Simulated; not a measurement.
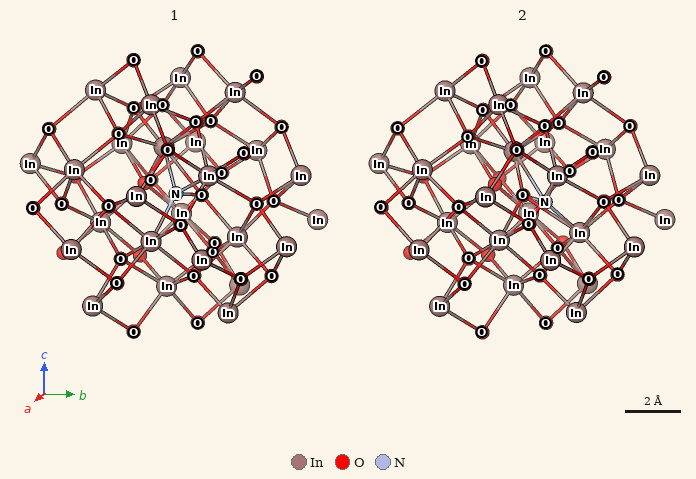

Two geometries of a defect cell of composition In32O48N (cell charge −1), drawn at one scale. One is the start of a relaxation, the other its converged end. A ball-and-stick model of the atoms within 5.8 Å of the atom that moves most (axes of the cell of the calculation (origin shifted)), seen slightly off an axis.

Method: DFT, PBEsol, PAW, plane waves. Settings: plane-wave cutoff 420 eV; k-point mesh 1 × 1 × 1; mesh shifted by (0.25, 0.25, 0.25); no spin polarisation; atoms relaxed in a fixed cell; force threshold 0.03 eV/Å; at most 80 steps.

Which one is relaxed?

Structure 1 is the relaxed one. After 19 geometry steps the energy has fallen by 8.264 eV per cell of the calculation. The largest force component goes from 16 to 0.012 eV/Å. The largest move is that of an O atom, 1.04 Å along [−2 3 0]. By element the largest moves are O 1.04 Å, N 0.95 Å, In 0.27 Å. The cell doesn't change. Near-neighbour distances that change, for instance: In–N 2.140 → 2.915 Å, In–O 2.381 → 3.125 Å, In–N 2.702 → 2.111 Å, In–N 1.596 → 2.147 Å. Bonds break, among them: In–N (2.14 → 2.92 Å). Bond angles that change, for instance: In–O–N 59.1° → 111.5°, In–O–N 116.1° → 65.6°, In–N–O 77.5° → 120.6°.

Limits of the set-up: the cell is charged, on a uniform background, and energies carry no finite-size correction.

Time and hardware: the PBEsol relaxation behind this (81 atoms in its input) took 26 s on one NVIDIA GB300 GPU, with 8 threads of Arm Neoverse V2. The command was `dft run in.yaml --threads 8 --pin off --max-ram 118750MiB --runs-dir r --events-out ev --progress --plain --backend cuda --devices 0,`. The host was shared with other jobs. The program was a development build.
